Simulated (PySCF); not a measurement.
**Run report: CH$_{6}$F$_{2}$O, geometry relaxation**

- system: CH$_{6}$F$_{2}$O, SMILES CO.F.F
- method: PBE0-D3(BJ)/def2-SVPD geometry optimisation, gas phase (PySCF 2.14.0)

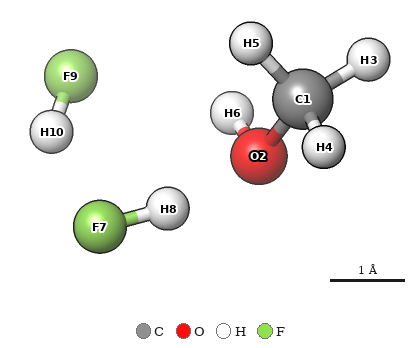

*The input geometry (ball-and-stick view, seen at a tilt; atoms are numbered from 1 in the order of the input).*

Bond lengths as drawn: C–H 1.06 to 1.12 Å, C–O 1.39 Å, F–H 0.96 to 0.98 Å and H–O 0.98 Å.

## The input
```
{"job": {"xc": "PBE0", "basis": "def2-SVPD", "d3": "d3bj", "grid": 2, "kind": "geom", "shake": 0.01}, "charge": 0, "multiplicity": 1, "parts": [{"atoms": "0-5", "charge": 0, "multiplicity": 1}, {"atoms": "6-7", "charge": 0, "multiplicity": 1}, {"atoms": "8-9", "charge": 0, "multiplicity": 1}]}
C     -0.313613    -0.142725    -0.092140
O      0.930536    -0.747725    -0.025322
H     -0.699414     0.160977     0.891266
H     -0.987456    -0.844364    -0.524578
H     -0.305155     0.761547    -0.745554
H      1.586565    -0.085745     0.265349
F      1.924264    -1.149180    -2.246916
H      1.464603    -1.134738    -1.384232
F      2.920209     0.932286    -1.223462
H      2.810524     0.263078    -1.902745
```

The first line tells a small driver script what to run in PySCF; the rest is the geometry in Å.

Command:
```bash
OMP_NUM_THREADS=1 python <driver script> task.json out
```

## Log
```
step   0  E = -316.10609679  max force = 0.031334
step   1  E = -316.10796147  max force = 0.007427
step   2  E = -316.10756040  max force = 0.008041
step   3  E = -316.10911765  max force = 0.002684
step   4  E = -316.10925099  max force = 0.002074
step   5  E = -316.10933839  max force = 0.000780
step   6  E = -316.10935531  max force = 0.000706
step   7  E = -316.10939727  max force = 0.000920
step   8  E = -316.10943487  max force = 0.001708
step   9  E = -316.10945917  max force = 0.000545
step  10  E = -316.10947483  max force = 0.000328
step  11  E = -316.10951821  max force = 0.001132
step  12  E = -316.10954413  max force = 0.001308
step  13  E = -316.10956470  max force = 0.000908
step  14  E = -316.10957212  max force = 0.000319
optimisation converged
```

## Trajectory as extended XYZ (Å, eV, eV/Å), 15 frames, from step=0 to step=14
```
10
Properties=species:S:1:pos:R:3:forces:R:3 step=0 energy=-8601.68502
C    -0.3136   -0.1427   -0.0921   -0.5102   1.6112  -0.1241
O     0.9305   -0.7477   -0.0253    1.3044   0.0045   0.3751
H    -0.6994    0.1610    0.8913    0.1017  -0.1049   0.1284
H    -0.9875   -0.8444   -0.5246   -0.8200  -0.7972  -0.4171
H    -0.3052    0.7615   -0.7456    0.0563  -0.3207   0.2164
H     1.5866   -0.0858    0.2653   -0.1774  -0.4305  -0.2447
F     1.9243   -1.1492   -2.2469   -0.0465  -0.1083  -0.0245
H     1.4646   -1.1347   -1.3842    0.1621   0.1267  -0.0761
F     2.9202    0.9323   -1.2235    0.0455  -0.5126  -0.7019
H     2.8105    0.2631   -1.9027   -0.1158   0.5317   0.8684
10
Properties=species:S:1:pos:R:3:forces:R:3 step=1 energy=-8601.73576
C    -0.3409   -0.0638   -0.0915   -0.0318  -0.1062   0.0793
O     0.9523   -0.6497   -0.0332   -0.0573  -0.0977  -0.0731
H    -0.6816    0.2186    0.9131    0.0060   0.0225   0.0321
H    -1.0210   -0.8208   -0.4952   -0.0073  -0.0411  -0.0028
H    -0.3520    0.8106   -0.7502   -0.0028   0.1503  -0.0927
H     1.6047    0.0192    0.2017    0.0804   0.1279   0.0929
F     1.9346   -1.2186   -2.2065   -0.0224   0.0872   0.1783
H     1.4670   -1.1230   -1.3516   -0.0320  -0.1100  -0.0493
F     3.0334    0.9606   -1.4172   -0.1138  -0.0378   0.2172
H     2.7016    0.1551   -1.7739    0.1809   0.0049  -0.3819
10
Properties=species:S:1:pos:R:3:forces:R:3 step=2 energy=-8601.72485
C    -0.3441   -0.0573   -0.0879    0.0752  -0.0236   0.0441
O     0.9562   -0.6285   -0.0285   -0.3283  -0.0784   0.1960
H    -0.6853    0.2214    0.9185   -0.0314   0.0223   0.0031
H    -1.0154   -0.8234   -0.4921   -0.0082  -0.0003   0.0089
H    -0.3634    0.8232   -0.7476   -0.0079  -0.0021   0.0036
H     1.5979    0.0476    0.2264    0.0683  -0.0481  -0.1803
F     1.9470   -1.1831   -2.1676   -0.1025  -0.4135  -0.3422
H     1.4321   -1.1679   -1.3374    0.3325   0.3964   0.0557
F     2.9701    0.9105   -1.3380    0.1712   0.2156  -0.0269
H     2.7926    0.1917   -1.9210   -0.1690  -0.0683   0.2380
10
Properties=species:S:1:pos:R:3:forces:R:3 step=3 energy=-8601.76722
C    -0.3606   -0.0583   -0.0780    0.0202  -0.0076  -0.0518
O     0.9290   -0.6494   -0.0184    0.1380   0.0424  -0.0136
H    -0.6971    0.2309    0.9271   -0.0118   0.0161   0.0026
H    -1.0392   -0.8202   -0.4777   -0.0297   0.0211   0.0096
H    -0.3693    0.8192   -0.7443   -0.0119  -0.0385   0.0359
H     1.5881    0.0187    0.2168   -0.0461  -0.0162  -0.0227
F     1.9254   -1.2381   -2.1986    0.0353   0.0630   0.0463
H     1.4811   -1.1166   -1.3368   -0.0587  -0.0427  -0.0524
F     2.9827    0.9243   -1.3379    0.0007  -0.0710  -0.0917
H     2.7843    0.1956   -1.9028   -0.0359   0.0335   0.1377
10
Properties=species:S:1:pos:R:3:forces:R:3 step=4 energy=-8601.77085
C    -0.3495   -0.0621   -0.0834   -0.0105   0.0028   0.0197
O     0.9467   -0.6420   -0.0342   -0.0687  -0.0198  -0.0032
H    -0.6823    0.2281    0.9230    0.0132  -0.0014   0.0042
H    -1.0318   -0.8238   -0.4769    0.0101  -0.0144   0.0076
H    -0.3697    0.8140   -0.7475   -0.0055   0.0213  -0.0167
H     1.5988    0.0325    0.1956    0.0276   0.0306  -0.0070
F     1.9413   -1.2231   -2.1966    0.0087   0.0171  -0.0291
H     1.4617   -1.1228   -1.3514    0.0195  -0.0074   0.0409
F     3.0026    0.9367   -1.3628   -0.0208   0.0363   0.0901
H     2.7473    0.1725   -1.8492    0.0264  -0.0652  -0.1066
10
Properties=species:S:1:pos:R:3:forces:R:3 step=5 energy=-8601.77323
C    -0.3553   -0.0592   -0.0804    0.0033  -0.0068  -0.0100
O     0.9404   -0.6398   -0.0357   -0.0034  -0.0093   0.0167
H    -0.6831    0.2322    0.9272    0.0081   0.0021   0.0040
H    -1.0378   -0.8231   -0.4697   -0.0017  -0.0017   0.0079
H    -0.3781    0.8161   -0.7465   -0.0075   0.0024  -0.0031
H     1.5951    0.0354    0.1869    0.0079   0.0199  -0.0124
F     1.9396   -1.2198   -2.1994    0.0294  -0.0131  -0.0263
H     1.4720   -1.1237   -1.3467   -0.0319   0.0157   0.0063
F     2.9901    0.9272   -1.3484    0.0053   0.0235   0.0401
H     2.7617    0.1746   -1.8671   -0.0097  -0.0326  -0.0234
10
Properties=species:S:1:pos:R:3:forces:R:3 step=6 energy=-8601.77369
C    -0.3559   -0.0590   -0.0775    0.0057   0.0015   0.0074
O     0.9418   -0.6350   -0.0351   -0.0038   0.0020  -0.0363
H    -0.6788    0.2354    0.9308   -0.0032   0.0064   0.0003
H    -1.0379   -0.8268   -0.4598   -0.0011  -0.0009   0.0079
H    -0.3852    0.8140   -0.7469   -0.0054  -0.0082   0.0028
H     1.5957    0.0454    0.1762    0.0056   0.0057  -0.0173
F     1.9464   -1.2247   -2.2004   -0.0167   0.0108  -0.0009
H     1.4672   -1.1169   -1.3548    0.0180  -0.0122   0.0078
F     2.9845    0.9203   -1.3364    0.0016  -0.0014  -0.0055
H     2.7657    0.1754   -1.8720   -0.0006  -0.0036   0.0337
10
Properties=species:S:1:pos:R:3:forces:R:3 step=7 energy=-8601.77483
C    -0.3568   -0.0580   -0.0765    0.0008  -0.0017   0.0005
O     0.9450   -0.6257   -0.0520   -0.0133   0.0223   0.0096
H    -0.6658    0.2397    0.9353    0.0025   0.0032  -0.0012
H    -1.0402   -0.8317   -0.4442   -0.0025  -0.0006   0.0062
H    -0.4019    0.8117   -0.7494   -0.0055  -0.0115   0.0025
H     1.5981    0.0613    0.1413    0.0057  -0.0006  -0.0119
F     1.9500   -1.2242   -2.2037    0.0088   0.0018  -0.0351
H     1.4666   -1.1147   -1.3598   -0.0028  -0.0111   0.0069
F     2.9796    0.9144   -1.3233    0.0031  -0.0204  -0.0248
H     2.7682    0.1709   -1.8658    0.0032   0.0185   0.0473
10
Properties=species:S:1:pos:R:3:forces:R:3 step=8 energy=-8601.77586
C    -0.3640   -0.0527   -0.0666    0.0195  -0.0102   0.0013
O     0.9487   -0.5932   -0.0805    0.0039  -0.0093  -0.0115
H    -0.6395    0.2577    0.9510   -0.0070   0.0069   0.0015
H    -1.0456   -0.8457   -0.3940   -0.0053  -0.0016   0.0057
H    -0.4522    0.8038   -0.7519   -0.0097  -0.0075  -0.0033
H     1.5978    0.1120    0.0591   -0.0084  -0.0065   0.0047
F     1.9632   -1.2183   -2.2239   -0.0436  -0.0142   0.0878
H     1.4661   -1.1199   -1.3833    0.0196   0.0240  -0.0777
F     2.9722    0.9014   -1.2932    0.0142  -0.0393  -0.0347
H     2.7739    0.1551   -1.8397    0.0167   0.0577   0.0262
10
Properties=species:S:1:pos:R:3:forces:R:3 step=9 energy=-8601.77652
C    -0.3651   -0.0562   -0.0670    0.0045  -0.0058   0.0027
O     0.9467   -0.5986   -0.0805   -0.0059   0.0148   0.0011
H    -0.6418    0.2549    0.9502   -0.0003   0.0035   0.0001
H    -1.0477   -0.8483   -0.3948   -0.0038  -0.0040   0.0065
H    -0.4524    0.8001   -0.7525   -0.0063  -0.0054  -0.0037
H     1.5963    0.1050    0.0639   -0.0053  -0.0038   0.0114
F     1.9610   -1.2222   -2.2186   -0.0121   0.0038   0.0168
H     1.4609   -1.1145   -1.3826    0.0080  -0.0025  -0.0280
F     2.9802    0.9035   -1.2968    0.0058  -0.0194  -0.0164
H     2.7763    0.1597   -1.8427    0.0154   0.0189   0.0098
10
Properties=species:S:1:pos:R:3:forces:R:3 step=10 energy=-8601.77694
C    -0.3701   -0.0587   -0.0642   -0.0018  -0.0016   0.0048
O     0.9433   -0.5966   -0.0809   -0.0048   0.0169  -0.0043
H    -0.6440    0.2553    0.9529   -0.0006   0.0028  -0.0003
H    -1.0515   -0.8541   -0.3865   -0.0008  -0.0053   0.0071
H    -0.4635    0.7948   -0.7524   -0.0049  -0.0042  -0.0038
H     1.5910    0.1085    0.0648   -0.0039  -0.0051   0.0104
F     1.9595   -1.2228   -2.2189   -0.0024   0.0082  -0.0021
H     1.4578   -1.1120   -1.3856    0.0051  -0.0040  -0.0071
F     2.9883    0.9032   -1.2977    0.0063  -0.0051  -0.0039
H     2.7830    0.1607   -1.8434    0.0078  -0.0026  -0.0008
10
Properties=species:S:1:pos:R:3:forces:R:3 step=11 energy=-8601.77813
C    -0.3943   -0.0674   -0.0489   -0.0197   0.0044   0.0045
O     0.9288   -0.5762   -0.0952    0.0048   0.0194  -0.0179
H    -0.6452    0.2630    0.9691    0.0019   0.0005  -0.0008
H    -1.0676   -0.8842   -0.3326    0.0039  -0.0069   0.0073
H    -0.5301    0.7684   -0.7518    0.0001  -0.0014  -0.0038
H     1.5668    0.1395    0.0399    0.0001  -0.0043   0.0160
F     1.9590   -1.2203   -2.2260    0.0293   0.0132  -0.0556
H     1.4466   -1.0993   -1.4047   -0.0197  -0.0041   0.0533
F     3.0206    0.8937   -1.2909    0.0092   0.0375   0.0297
H     2.8114    0.1570   -1.8396   -0.0098  -0.0582  -0.0328
10
Properties=species:S:1:pos:R:3:forces:R:3 step=12 energy=-8601.77883
C    -0.4145   -0.0740   -0.0367   -0.0234   0.0082   0.0051
O     0.9169   -0.5554   -0.1096    0.0109   0.0112  -0.0212
H    -0.6456    0.2696    0.9817    0.0018  -0.0004  -0.0020
H    -1.0775   -0.9100   -0.2869    0.0075  -0.0059   0.0050
H    -0.5880    0.7458   -0.7503    0.0025  -0.0018  -0.0028
H     1.5458    0.1690    0.0209    0.0011  -0.0039   0.0125
F     1.9588   -1.2147   -2.2336    0.0391   0.0091  -0.0613
H     1.4395   -1.0878   -1.4192   -0.0307   0.0052   0.0672
F     3.0460    0.8841   -1.2860    0.0068   0.0343   0.0295
H     2.8338    0.1490   -1.8353   -0.0155  -0.0560  -0.0319
10
Properties=species:S:1:pos:R:3:forces:R:3 step=13 energy=-8601.77939
C    -0.4312   -0.0795   -0.0268   -0.0169   0.0042   0.0023
O     0.9075   -0.5344   -0.1258    0.0114   0.0034  -0.0140
H    -0.6442    0.2757    0.9915    0.0023  -0.0004  -0.0026
H    -1.0817   -0.9338   -0.2462    0.0051  -0.0025   0.0017
H    -0.6405    0.7245   -0.7488    0.0030  -0.0022  -0.0017
H     1.5277    0.1978    0.0025    0.0029  -0.0013   0.0071
F     1.9605   -1.2066   -2.2405    0.0267   0.0015  -0.0386
H     1.4345   -1.0742   -1.4308   -0.0269   0.0084   0.0467
F     3.0662    0.8722   -1.2813    0.0036   0.0174   0.0159
H     2.8500    0.1373   -1.8306   -0.0111  -0.0286  -0.0170
10
Properties=species:S:1:pos:R:3:forces:R:3 step=14 energy=-8601.77959
C    -0.4343   -0.0814   -0.0258   -0.0036   0.0011   0.0013
O     0.9072   -0.5271   -0.1313    0.0011  -0.0033  -0.0021
H    -0.6431    0.2763    0.9924    0.0007   0.0005  -0.0018
H    -1.0794   -0.9417   -0.2372    0.0030  -0.0007  -0.0001
H    -0.6536    0.7181   -0.7499    0.0014  -0.0020  -0.0012
H     1.5247    0.2067    0.0008    0.0023   0.0006  -0.0006
F     1.9606   -1.2022   -2.2421    0.0077  -0.0024  -0.0115
H     1.4337   -1.0677   -1.4315   -0.0112   0.0074   0.0164
F     3.0709    0.8672   -1.2811    0.0020   0.0009   0.0024
H     2.8515    0.1312   -1.8293   -0.0033  -0.0022  -0.0027
```

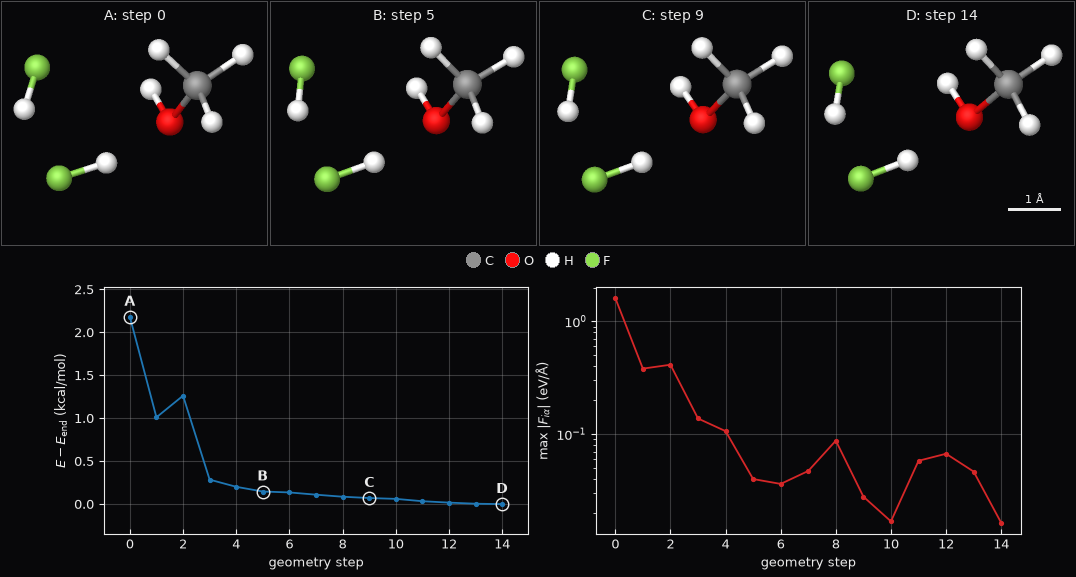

*Frames of the relaxation (ball-and-stick view, seen at a tilt) above the curves, on which the letters mark them (steps are counted from 0).*

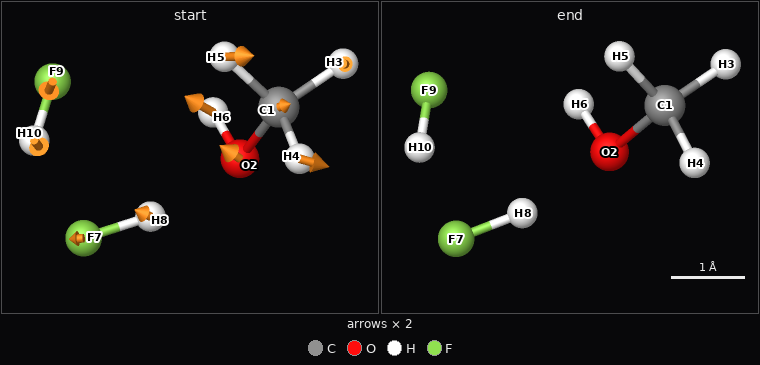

*Before (left) and after (right) the relaxation, at one scale (ball-and-stick view, seen at a tilt). The orange arrows give the displacements, magnified 2 times.*

The largest moves after the best rigid fit, 0.29 Å, are those of H5 and H6. By element the largest moves are H 0.29 Å, F 0.27 Å, O 0.20 Å, C 0.10 Å. Distances before and after: C1–O2 1.385 → 1.418 Å, C1–H4 1.065 → 1.096 Å, F9–H10 0.960 → 0.944 Å, C1–H5 1.116 → 1.101 Å. Among the angles that change: O2–C1–H3 113.1° → 110.5°, C1–O2–H6 108.8° → 110.8°. The energy falls by 2.18 kcal/mol in 14 geometry steps. The largest force component goes from 1.6 to 0.016 eV/Å. (Atoms are counted from 1 in the order of the input.)

## Results in brief

| quantity | value |
| --- | --- |
| outcome | converged |
| total energy | −316.109572 hartree |
| dipole moment | 3.39 D |
| point group | C1 |
| hardware | 1 CPU thread, shared host |
| wall time | 1.7 min |
| peak memory | 0.55 GiB |

Hardware used: one thread of AMD EPYC 7R43. The machine was shared with other jobs.
